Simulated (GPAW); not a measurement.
## Work function of OH/Ir(110) at several levels

Aim: the work function of both faces of OH/Ir(110), and its spread over functionals and bases.

Method: GPAW, PAW setups; slab in vacuum, relaxation, in the first sound run; inputs show where later runs differ, in GPAW 26.7.0.

**1. The starting structure**

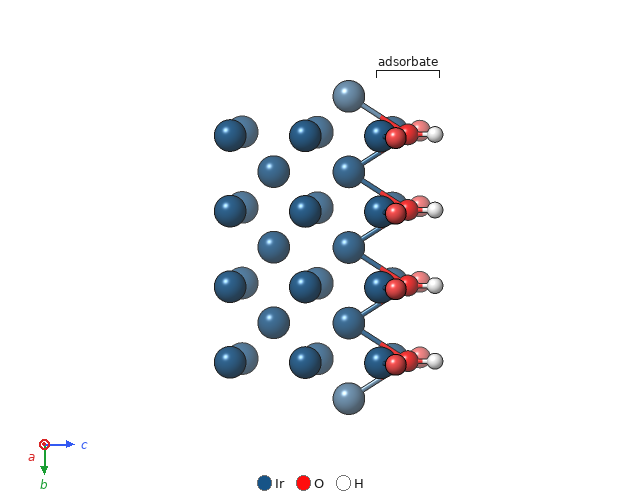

Start, viewed from the side, with the c axis across the page; iridium blue, oxygen red, hydrogen white. 1×3×1 cells are drawn. Some periodic images of atoms are drawn too.

The cell holds 7 atoms: 5 Ir, 1 O and 1 H. Its edges and angles: a = 3.840 Å, b = 2.715 Å, c = 25.184 Å, α = 90.0°, β = 90.0°, γ = 90.0°. Vacuum lies along c.

**2. Relaxation**

The atoms are relaxed first, since the surface dipole, and with it the work function, follows the positions of the outer layers. The lowest 3 atoms are held at bulk positions and keep their forces.

Input file run.py:

```python
import json
import numpy as np
from ase import Atoms
from ase.constraints import FixAtoms
from ase.optimize import BFGS
from gpaw import GPAW, PW

slab = Atoms(
    ['Ir', 'Ir', 'Ir', 'Ir', 'Ir', 'O', 'H'],
    positions=[
        [0.00000, 0.00000, 9.00000],
        [1.92000, 1.35765, 10.35765],
        [0.00000, 0.00000, 11.71529],
        [1.92000, 1.35765, 13.07294],
        [0.00000, 0.00000, 14.43058],
        [1.92000, 0.00000, 15.20421],
        [1.92000, 0.00000, 16.18421]],
    cell=[[3.84, 0.0, 0.0], [0.0, 2.71529, 0.0], [0.0, 0.0, 25.18421]],
    pbc=[True, True, False])

slab.calc = GPAW(mode=PW(500), xc='PBE', kpts={'size': (8, 12, 1), 'gamma': True},
                 occupations={'name': 'fermi-dirac', 'width': 0.1}, nbands='160%',
                 convergence={'density': 1e-05}, maxiter=200,
                 poissonsolver={'dipolelayer': 'xy'},
                 symmetry={'tolerance': 1e-3, 'extra_ids': [1, 1, 1, 0, 0, 0, 0]}, txt='slab.txt')
result = {}
slab.set_constraint(FixAtoms([0, 1, 2]))
path = []
opt = BFGS(slab, maxstep=0.2)
opt.attach(lambda: path.append((slab.get_potential_energy(), slab.positions.tolist(), slab.get_forces().tolist())))
result['relaxed'] = bool(opt.run(fmax=0.03, steps=40))
result['path'] = path
energy = slab.get_potential_energy()
fermi = slab.calc.get_fermi_level()
v = slab.calc.get_electrostatic_potential().mean((0, 1)) - fermi
n = slab.calc.get_pseudo_density().mean((0, 1))
L = slab.cell[2, 2]
z = np.arange(len(v)) * L / len(v)
low, high = slab.positions[:, 2].min(), slab.positions[:, 2].max()
below, above = np.interp([low - 6.8, high + 6.8], z, v)
slopes = [np.interp(x, z, np.gradient(v, z)) for x in (low - 6.8, high + 6.8)]
eps = np.array([[slab.calc.get_eigenvalues(k, s) for k in range(len(slab.calc.get_ibz_k_points()))]
                for s in range(slab.calc.get_number_of_spins())]) - fermi
top, bottom = eps[eps < 0].max(), eps[eps > 0].min()
dipole = slab.get_dipole_moment()[2]
print(f'energy {energy:.4f} eV, Fermi level {fermi:.4f} eV, dipole {dipole:.5f} e A')
print(f'potential 6.8 A off the faces, from the Fermi level: lower {below:.4f} eV, upper {above:.4f} eV')
print(f'slope of the potential there: lower {slopes[0]:.5f}, upper {slopes[1]:.5f} eV/A')
print(f'nearest levels on the mesh: {top:.4f} and {bottom:.4f} eV')
print('magnetic moment', round(slab.get_magnetic_moment(), 3))
result.update(energy=energy, fermi=fermi, dipole=dipole, below=below, above=above, slopes=slopes, edges=[top, bottom],
              z=z.tolist(), v=v.tolist(), n=n.tolist(), positions=slab.positions.tolist(),
              forces=slab.get_forces(apply_constraint=False).tolist(), moments=slab.get_magnetic_moments().tolist())
json.dump(result, open('result.json', 'w'))
```

On the command line:

```
> OMP_NUM_THREADS=1 OPENBLAS_NUM_THREADS=1 python run.py
```

The program printed:

```text
Step          Energy          fmax
BFGS:    0      -52.258273        3.634552
BFGS:    1      -52.459278        2.748251
BFGS:    2      -52.761080        3.278305
BFGS:    3      -52.899065        1.040208
BFGS:    4      -52.927508        0.837361
BFGS:    5      -53.041421        1.601878
BFGS:    6      -53.092226        1.534326
BFGS:    7      -53.137410        0.872429
BFGS:    8      -53.145969        0.147673
BFGS:    9      -53.146776        0.040095
BFGS:   10      -53.146836        0.016191
energy -53.0217 eV, Fermi level 1.3915 eV, dipole 0.11594 e A
potential 6.8 A off the faces, from the Fermi level: lower 4.9613 eV, upper 2.9376 eV
slope of the potential there: lower -0.00057, upper -0.00032 eV/A
nearest levels on the mesh: -0.0002 and 0.0134 eV
magnetic moment 0.0
```

Elapsed: 70 min, on 1 thread of Arm Neoverse V2, shared host; peak memory 0.53 GiB.

This run has no spin polarisation, although Ir can carry a moment.

Step by step:

```csv
step,energy less that of the first step (eV),largest force (eV/Å)
1,0.0000,3.6346
2,-0.2039,2.7483
3,-0.5107,3.2783
4,-0.6519,1.0402
5,-0.6801,0.8374
6,-0.7932,1.6019
7,-0.8431,1.5343
8,-0.8873,0.8724
9,-0.8955,0.1477
10,-0.8964,0.0401
11,-0.8966,0.0162
```

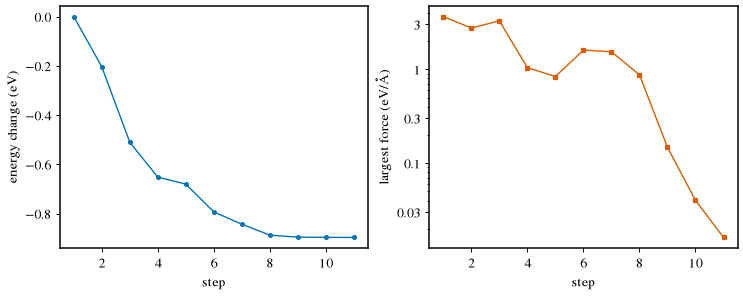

Energy and largest force along the relaxation.

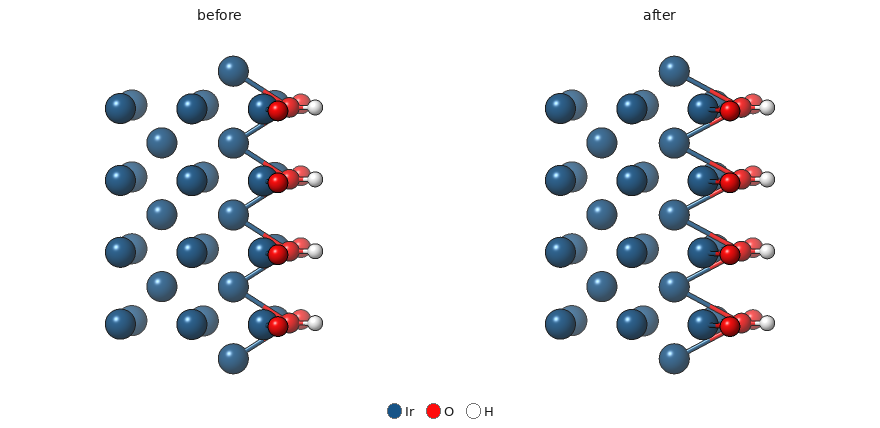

Before and after, at one scale.

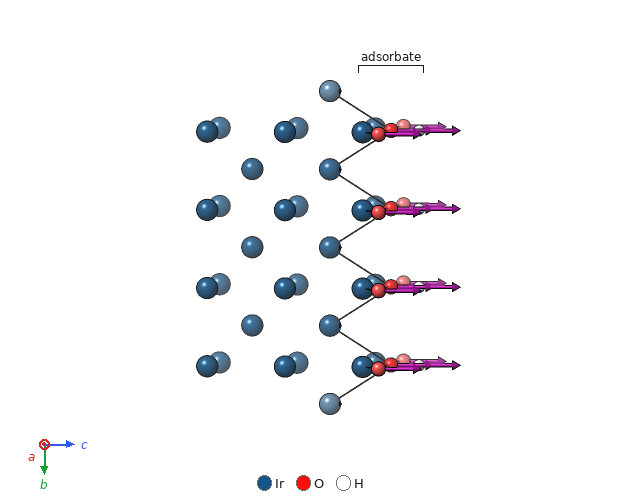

Displacements in the relaxation, exaggerated; the longest in the cell stands for 0.46 Å. 1×3×1 cells are drawn. Some periodic images of atoms are drawn too.

The atoms that moved most (Å):

```csv
atom,dx,dy,dz,length
O6,0.000,0.000,0.457,0.457
H7,0.000,0.000,0.454,0.454
Ir4,0.000,0.000,0.035,0.035
Ir5,0.000,0.000,-0.011,0.011
```

The relaxed structure:

```cif
data_structure
_symmetry_space_group_name_H-M 'P 1'
_symmetry_Int_Tables_number 1
_cell_length_a 3.8400
_cell_length_b 2.7153
_cell_length_c 25.1842
_cell_angle_alpha 90.000
_cell_angle_beta 90.000
_cell_angle_gamma 90.000
_cell_volume 262.59
loop_
_atom_site_label
_atom_site_type_symbol
_atom_site_fract_x
_atom_site_fract_y
_atom_site_fract_z
_atom_site_occupancy
Ir1 Ir 0.00000 0.00000 0.35737 1
Ir2 Ir 0.50000 0.50000 0.41128 1
Ir3 Ir 0.00000 0.00000 0.46518 1
Ir4 Ir 0.50000 0.50000 0.52050 1
Ir5 Ir 0.00000 0.00000 0.57258 1
O6 O 0.50000 0.00000 0.62185 1
H7 H 0.50000 0.00000 0.66067 1
```

This step gave:

* dipole along the normal: 0.1159 e·Å
* levels nearest the Fermi level on the mesh: -1.93e-4, 0.01342 eV from the Fermi level
* upper work function: 2.938 eV
* lower work function: 4.961 eV

The electrostatic potential energy of an electron (without an applied field's), less the Fermi level, planar mean oscillates, so the rows of the table below give means over windows of 1.4 Å about each position, cut where the curve ends. Its maxima inside the range that stand out by 2 % of the span (Å: eV): 0.6: 4.96, 9.7: -10.2, 11.0: -10.9, 12.4: -10.1, 13.8: -11.5, 15.3: -3.21, 16.3: 2.22. Its minima: 9.0: -17.6, 10.4: -19.0, 11.8: -18.8, 13.2: -19.0, 14.4: -18.3, 15.7: -6.03, 16.7: 1.29.

Electrostatic potential energy of an electron (without an applied field's), less the Fermi level, planar mean against z; means over each step:

```csv
z (Å),"electrostatic potential energy of an electron (without an applied field's), less the Fermi level, planar mean (eV)"
0.70,4.83
2.10,4.96
3.50,4.96
4.90,4.96
6.30,4.90
7.70,2.42
9.10,-12.9
10.50,-14.7
11.90,-14.5
13.30,-15.0
14.70,-11.5
16.10,-0.939
17.50,2.61
18.90,2.93
20.30,2.94
21.70,2.94
23.10,2.94
24.50,3.02
```

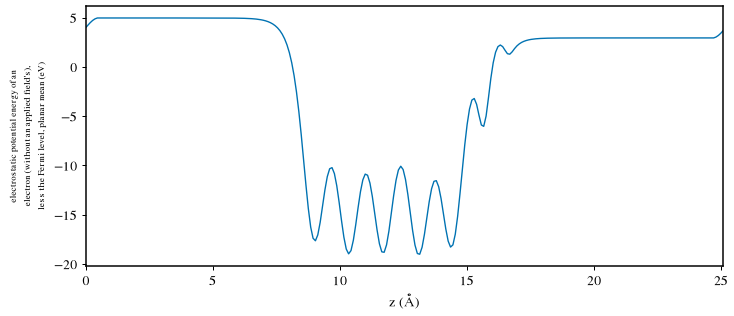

Electrostatic potential energy of an electron (without an applied field's), less the Fermi level, planar mean, plotted against z.

The pseudo valence density, planar mean oscillates, so the rows of the table below give means over windows of 1.31 Å about each position, cut where the curve ends. Its maxima inside the range that stand out by 2 % of the span (Å: e/Å³): 9.0: 1.44, 10.4: 1.46, 11.8: 1.50, 13.1: 1.49, 14.4: 1.46, 15.7: 0.743. Its minima: 9.7: 0.692, 11.0: 0.685, 12.5: 0.675, 13.8: 0.733, 15.1: 0.521.

Pseudo valence density, planar mean against z; means over each step:

```csv
z (Å),"pseudo valence density, planar mean (e/Å³)"
4.58,2.5e-5
5.90,7.7e-4
7.21,0.0263
8.52,0.711
9.82,1.04
11.13,1.04
12.45,1.01
13.76,1.08
15.06,0.809
16.38,0.268
17.69,0.00953
19.00,1.8e-4
20.31,7.9e-6
```

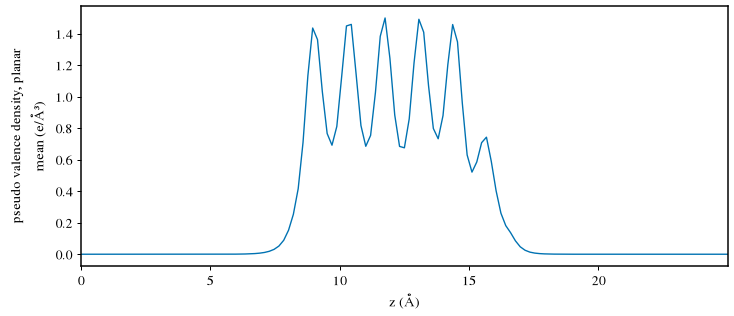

Pseudo valence density, planar mean against z.

The relaxation lowered the energy of the cell by 0.897 eV (energies extrapolated to zero smearing; the optimiser's log prints free energies). The largest force left on a free atom is 0.016 eV/Å.

**3. The slab's potential**

The work function is the vacuum plateau of the electrostatic potential less the Fermi level; a dipole layer lets the two faces have plateaus of their own.

This step: GPAW, PAW setups; slab in vacuum (GPAW 26.7.0).

Edit run.py of step 2 so:

```diff
@@ -3,4 +3,2 @@
 from ase import Atoms
-from ase.constraints import FixAtoms
-from ase.optimize import BFGS
 from gpaw import GPAW, PW
@@ -13,6 +11,6 @@
         [0.00000, 0.00000, 11.71529],
-        [1.92000, 1.35765, 13.07294],
-        [0.00000, 0.00000, 14.43058],
-        [1.92000, 0.00000, 15.20421],
-        [1.92000, 0.00000, 16.18421]],
+        [1.92000, 1.35765, 13.10835],
+        [-0.00000, -0.00000, 14.41987],
+        [1.92000, 0.00000, 15.66071],
+        [1.92000, -0.00000, 16.63834]],
     cell=[[3.84, 0.0, 0.0], [0.0, 2.71529, 0.0], [0.0, 0.0, 25.18421]],
@@ -24,10 +22,4 @@
                  poissonsolver={'dipolelayer': 'xy'},
-                 symmetry={'tolerance': 1e-3, 'extra_ids': [1, 1, 1, 0, 0, 0, 0]}, txt='slab.txt')
+                 symmetry={'tolerance': 1e-3}, txt='slab.txt')
 result = {}
-slab.set_constraint(FixAtoms([0, 1, 2]))
-path = []
-opt = BFGS(slab, maxstep=0.2)
-opt.attach(lambda: path.append((slab.get_potential_energy(), slab.positions.tolist(), slab.get_forces().tolist())))
-result['relaxed'] = bool(opt.run(fmax=0.03, steps=40))
-result['path'] = path
 energy = slab.get_potential_energy()
```

The program printed:

```text
energy -53.0217 eV, Fermi level 1.3915 eV, dipole 0.11614 e A
potential 6.8 A off the faces, from the Fermi level: lower 4.9614 eV, upper 2.9377 eV
slope of the potential there: lower -0.00059, upper -0.00031 eV/A
nearest levels on the mesh: -0.0002 and 0.0134 eV
magnetic moment 0.0
```

The job ended after 6.9 min (1 thread; peak memory 0.52 GiB).

This step gave:

```
dipole along the normal                    : 0.1161 e·Å
levels nearest the Fermi level on the mesh : -1.94e-4, 0.01341 eV from the Fermi level
```

The electrostatic potential energy of an electron (without an applied field's), less the Fermi level, planar mean oscillates, so the rows of the table below give means over windows of 1.4 Å about each position, cut where the curve ends. Its maxima inside the range that stand out by 2 % of the span (Å: eV): 0.6: 4.96, 9.7: -10.2, 11.0: -10.9, 12.4: -10.1, 13.8: -11.5, 15.3: -3.21, 16.3: 2.22. Its minima: 9.0: -17.6, 10.4: -19.0, 11.8: -18.8, 13.2: -19.0, 14.4: -18.3, 15.7: -6.03, 16.7: 1.29.

Electrostatic potential energy of an electron (without an applied field's), less the Fermi level, planar mean against z; means over each step:

(Unchanged from step 2.)

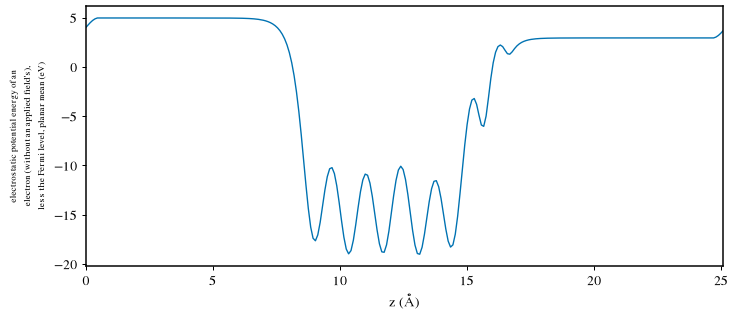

Electrostatic potential energy of an electron (without an applied field's), less the Fermi level, planar mean against z.

The pseudo valence density, planar mean oscillates, so the rows of the table below give means over windows of 1.31 Å about each position, cut where the curve ends. Its maxima inside the range that stand out by 2 % of the span (Å: e/Å³): 9.0: 1.44, 10.4: 1.46, 11.8: 1.50, 13.1: 1.49, 14.4: 1.46, 15.7: 0.743. Its minima: 9.7: 0.692, 11.0: 0.685, 12.5: 0.675, 13.8: 0.733, 15.1: 0.521.

Table of pseudo valence density, planar mean by z; means over each step:

```csv
z (Å),"pseudo valence density, planar mean (e/Å³)"
4.58,2.5e-5
5.90,7.7e-4
7.21,0.0263
8.52,0.711
9.82,1.04
11.13,1.04
12.45,1.01
13.76,1.08
15.06,0.809
16.38,0.268
17.69,0.00953
19.00,1.8e-4
20.31,7.9e-6
```

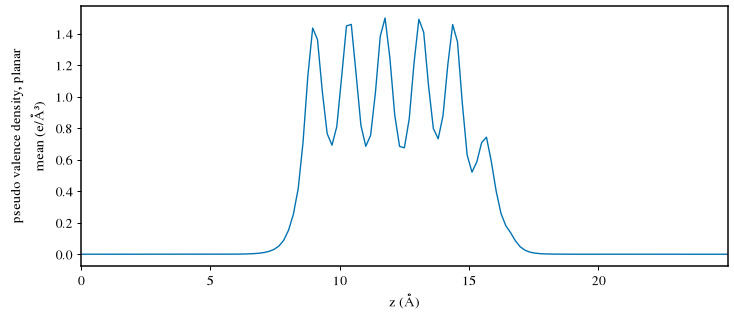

Pseudo valence density, planar mean against z.

Force by atom:

```csv
atom,x (eV/Å),y (eV/Å),z (eV/Å),size
Ir1,0.00,0.00,1.46,1.46
Ir2,0.00,0.00,-1.25,1.25
Ir3,0.00,0.00,-0.22,0.22
Ir4,0.00,0.00,0.01,0.01
Ir5,0.00,0.00,-0.02,0.02
O6,0.00,0.00,0.00,0.00
H7,0.00,0.00,0.00,0.00
```

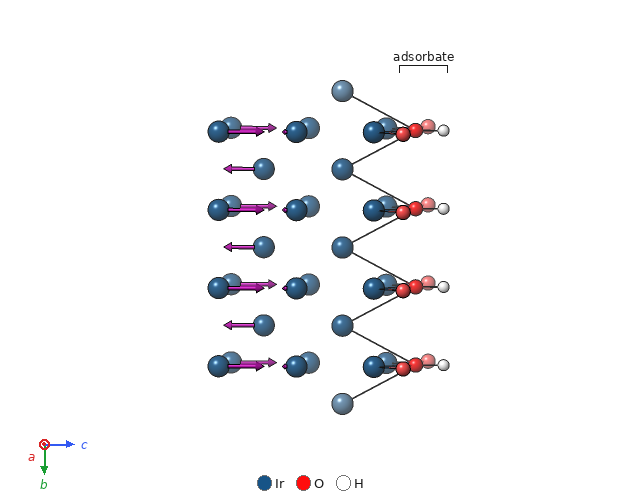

Force as arrows, the longest 1.46 eV/Å. 1×3×1 cells are drawn. Some periodic images of atoms are drawn too.

The potential is flat to 5.9e-4 eV/Å where it is read, so the vacuum is wide enough.

**4. OptPBE vdW: xc = "optPBE-vdW"**

The same geometry under optPBE-vdW, to see how far the functional moves the levels against the vacuum (the van der Waals functionals take revPBE setups).

Edit run.py of step 3 so:

```diff
@@ -18,3 +18,3 @@
 
-slab.calc = GPAW(mode=PW(500), xc='PBE', kpts={'size': (8, 12, 1), 'gamma': True},
+slab.calc = GPAW(mode=PW(500), xc='optPBE-vdW', kpts={'size': (8, 12, 1), 'gamma': True},
                  occupations={'name': 'fermi-dirac', 'width': 0.1}, nbands='160%',
```

The program printed:

```text
energy -137.1288 eV, Fermi level 1.2101 eV, dipole 0.10964 e A
potential 6.8 A off the faces, from the Fermi level: lower 5.1578 eV, upper 3.2467 eV
slope of the potential there: lower -0.00061, upper -0.00031 eV/A
nearest levels on the mesh: -0.0026 and 0.0145 eV
magnetic moment 0.0
```

It took 7 min on 1 thread; peak memory 0.72 GiB.

This step gave:

```yaml
dipole_along_the_normal: 0.1096 e·Å
levels_nearest_the_fermi_level_on_the_mesh: -0.002599, 0.01454 eV from the Fermi level
upper_work_function: 3.247 eV
lower_work_function: 5.158 eV
```

The electrostatic potential energy of an electron (without an applied field's), less the Fermi level, planar mean oscillates, so the rows of the table below give means over windows of 1.4 Å about each position, cut where the curve ends. Its maxima inside the range that stand out by 2 % of the span (Å: eV): 0.6: 5.16, 9.7: -10.2, 11.0: -10.8, 12.4: -10.0, 13.8: -11.5, 15.3: -3.13, 16.3: 2.38. Its minima: 9.0: -17.6, 10.4: -18.9, 11.8: -18.8, 13.2: -19.0, 14.4: -18.2, 15.7: -5.91, 16.7: 1.49.

The electrostatic potential energy of an electron (without an applied field's), less the Fermi level, planar mean by z; means over each step:

```csv
z (Å),"electrostatic potential energy of an electron (without an applied field's), less the Fermi level, planar mean (eV)"
0.70,5.03
2.10,5.16
3.50,5.16
4.90,5.15
6.30,5.08
7.70,2.51
9.10,-12.8
10.50,-14.6
11.90,-14.4
13.30,-14.9
14.70,-11.5
16.10,-0.791
17.50,2.88
18.90,3.24
20.30,3.25
21.70,3.25
23.10,3.25
24.50,3.33
```

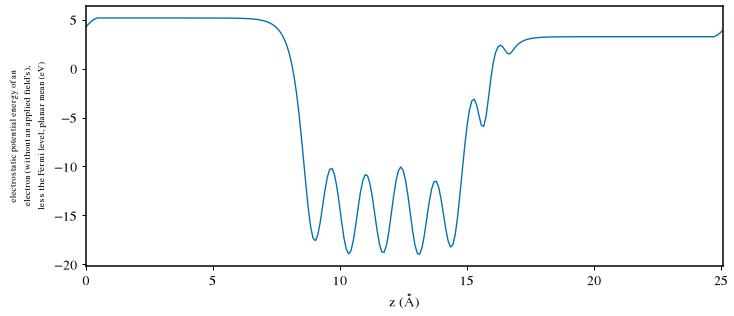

Electrostatic potential energy of an electron (without an applied field's), less the Fermi level, planar mean, plotted against z.

The pseudo valence density, planar mean oscillates, so the rows of the table below give means over windows of 1.31 Å about each position, cut where the curve ends. Its maxima inside the range that stand out by 2 % of the span (Å: e/Å³): 9.0: 1.44, 10.4: 1.46, 11.8: 1.5, 13.1: 1.49, 14.4: 1.46, 15.7: 0.744. Its minima: 9.7: 0.690, 11.0: 0.684, 12.5: 0.674, 13.8: 0.732, 15.1: 0.519.

Table of pseudo valence density, planar mean by z; means over each step:

```csv
z (Å),"pseudo valence density, planar mean (e/Å³)"
4.58,3.9e-5
5.90,9.1e-4
7.21,0.0265
8.52,0.711
9.82,1.04
11.13,1.04
12.45,1.01
13.76,1.08
15.06,0.809
16.38,0.268
17.69,0.00986
19.00,2.4e-4
20.31,1.3e-5
```

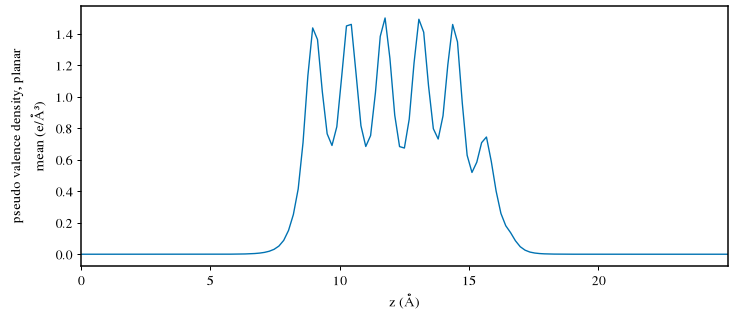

Pseudo valence density, planar mean against z.

Force by atom:

```csv
atom,x (eV/Å),y (eV/Å),z (eV/Å),size
Ir1,0.00,0.00,0.79,0.79
Ir2,0.00,0.00,-1.38,1.38
Ir3,0.00,0.00,-0.22,0.22
Ir4,0.00,0.00,0.18,0.18
Ir5,0.00,0.00,0.42,0.42
O6,0.00,0.00,0.14,0.14
H7,0.00,0.00,0.08,0.08
```

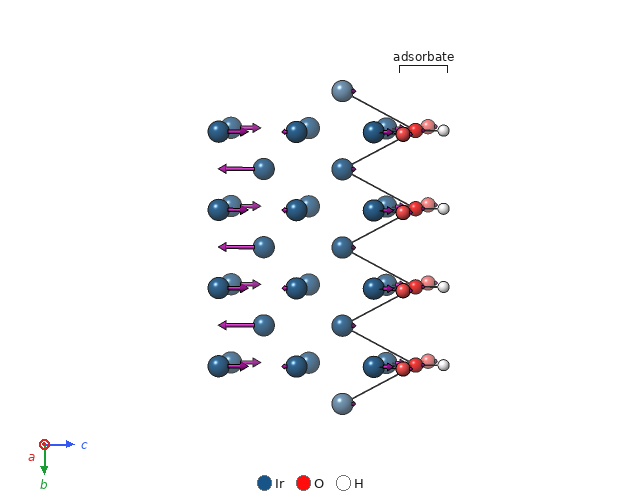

Force as arrows, the longest 1.38 eV/Å. 1×3×1 cells are drawn. Some periodic images of atoms are drawn too.

The upper face's work function is 3.247 eV, against 2.938 eV in the first plane-wave PBE run at this geometry.

(Continued in part 2 of 2.)

[Logs are printed without paths, hosts, clocks, repeated set-up lines and the standing remarks that a program may print on its own settings, such as how far it seeks lower states.]

[Hosts, paths, dates, database ids (printed as entryN), source tags and the programs' standing remarks are cut or masked in the printed files.]
